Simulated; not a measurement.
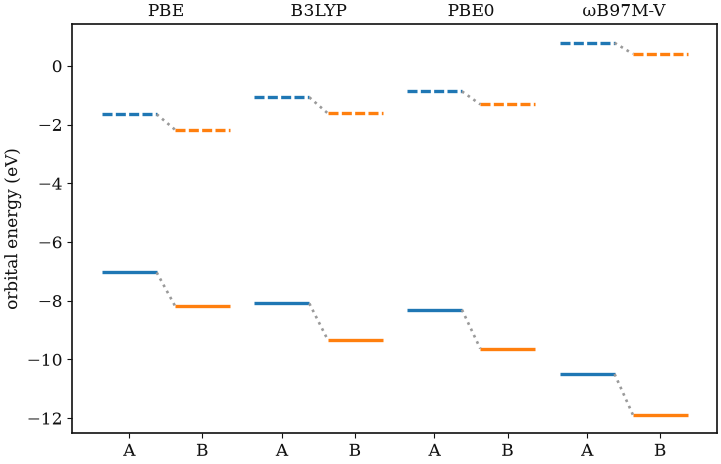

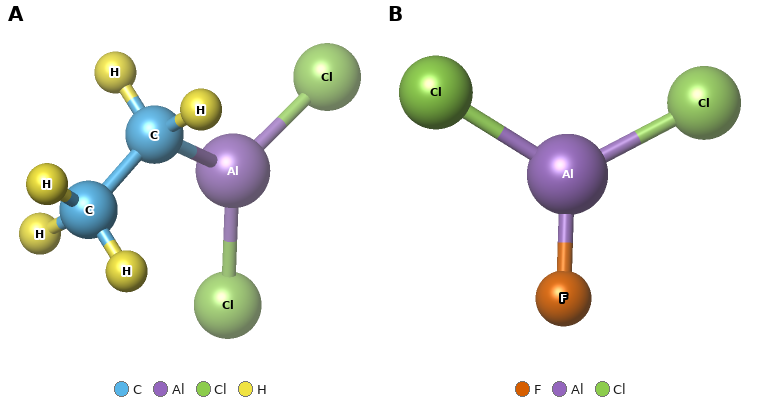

One change: A, C₂H₅AlCl₂ (SMILES C[CH2][Al]([Cl])[Cl]), becomes B, AlCl₂F (SMILES [F][Al]([Cl])[Cl]). C₂H₅ on Al is replaced by F. HOMO (solid) and LUMO (dashed) computed in def2-TZVPP at PBE0-D4/def2-TZVP geometries, both minima by their frequencies, gas phase. Empty levels above zero depend strongly on the basis.

What does the change do to HOMO and LUMO?

PBE: the HOMO falls by 1.14 eV, the LUMO falls by 0.53 eV, and the separation goes from 5.39 to 6.00 eV. B3LYP: the HOMO falls by 1.23 eV, the LUMO falls by 0.54 eV, and the separation goes from 7.02 to 7.71 eV. PBE0: the HOMO falls by 1.33 eV, the LUMO falls by 0.44 eV, and the separation goes from 7.44 to 8.32 eV. ωB97M-V: the HOMO falls by 1.39 eV, the LUMO falls by 0.38 eV, and the separation goes from 11.28 to 12.30 eV.

Do the functionals agree on the effect?

They agree on the direction for both levels; the HOMO shift lies between −1.39 and −1.14 eV and the LUMO shift between −0.54 and −0.38 eV, while the separations themselves differ by up to 6.3 eV between functionals.

Caveats: one conformer of each flexible molecule.
